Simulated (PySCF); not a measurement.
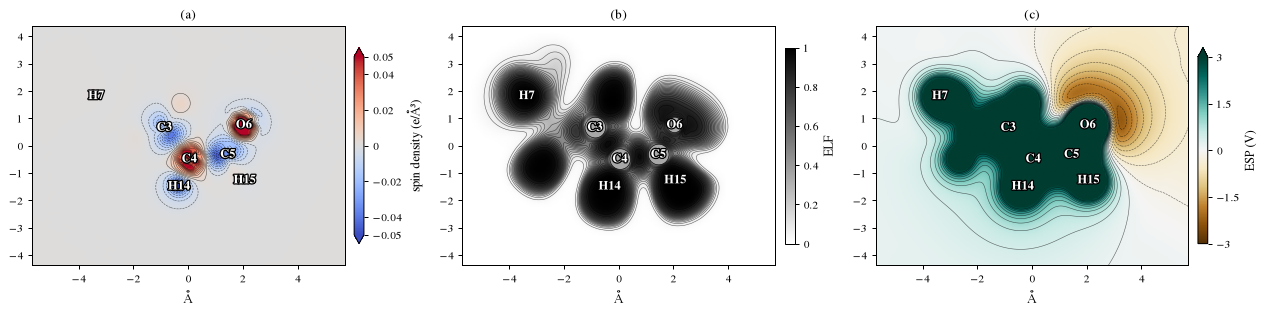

Figure. C₅H₉O (SMILES CCC[CH]C=O) (doublet). (a) spin density; (b) electron localisation function; (c) molecular electrostatic potential on the plane of atoms C3, C4 and H14. Grey discs cover the atomic cores in the ELF map.

Geometry: GFN2-xTB.

All numbers below come from UKS B3LYP, pcH-1 on C H O, non-relativistic, mean-field spin-orbit, GIAO in PySCF.

Input

```
{"job": {"kind": "epr", "basis": "pcH-1"}, "charge": 0, "multiplicity": 2}
C      2.270573     0.115296     0.060948
C      0.890004    -0.048979     0.682442
C     -0.197219    -0.139154    -0.393879
C     -1.548108    -0.339377     0.150622
C     -2.682545     0.271622    -0.435586
O     -2.649431     1.040597    -1.392112
H      2.515801    -0.741671    -0.562884
H      3.028246     0.202672     0.836194
H      2.307476     1.010528    -0.555436
H      0.676437     0.804207     1.328959
H      0.868936    -0.950035     1.299333
H     -0.203000     0.749061    -1.032050
H      0.047698    -0.990540    -1.045758
H     -1.678974    -0.981825     1.008518
H     -3.650309     0.005589     0.028776
```

Run with:

```sh
OMP_NUM_THREADS=1 python probes_run.py task.json out
```

> Describe what can be read from this map.

The section cuts through C, O and H sites.
C–O (1.23 Å): the ELF peaks at about 0.85 between the atoms (a multiple bond).
C–C (1.42 Å): the ELF peaks at about 0.95 between the atoms (a covalent bond).
C–H (1.08 Å): the ELF climbs to about 1 towards the hydrogen, as it does in any bond to H (a covalent bond by its length).
C–C (1.47 Å): the ELF peaks at about 0.95 between the atoms (a shared electron pair).
The ELF also peaks beside O6, away from the bonds: non-bonding electrons, paired or unpaired.
The unpaired spin (1 electron) lies mostly on C4 (about 0.5) and O6 (about 0.3), in electrons by Hirshfeld's partition.
Outside the dense part of the molecule the potential is most negative (−2.3 V) near O6.

The PySCF run behind this (15 atoms in its input) took 69 s (wall time) on one thread of Arm Neoverse N1, with a peak memory of 0.86 GiB. The host was shared, so the time is rough.
